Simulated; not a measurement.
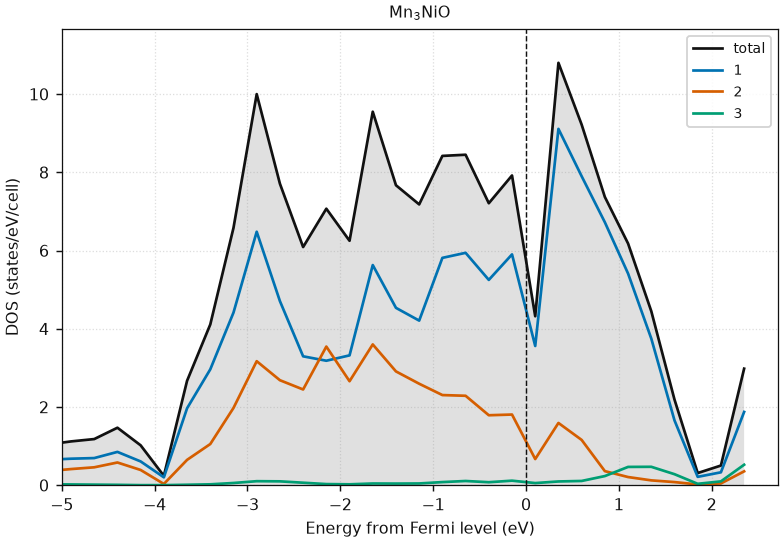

Density of states. Energies are counted from the Fermi level. The partial curves are projected on Löwdin-orthogonalised atomic shells.

The material is Mn₃NiO, space group P1, 5 atoms in the cell, a cell with substituted atoms.

Method: DFT with PBE, PAW plane waves, no spin polarisation, 5×5×5 k mesh, 420 eV cutoff, Fermi-Dirac smearing of 0.011 eV.

The numbered curves are projections. Which is which? The candidates: Mn, Ni, O.

1 is Mn; 2 is Ni; 3 is O.

What is the density of states at the Fermi level?

It is a metal. The density of states at the Fermi level isn't well fixed here: it changes fast, and within 0.3 eV it runs from 4.3 to 9.5 per eV and cell.

The run has no spin polarisation, so a magnetic state may lie lower. The structure was built from a prototype or by substitution, so it need not be a known phase. The atoms aren't at rest in this cell (largest force 4.1 eV/Å), so the relaxed material can differ.

Timing: the run behind this (5 atoms in its input) took 19 s (wall time) on 2 threads (processor not recorded). The program was a development build.
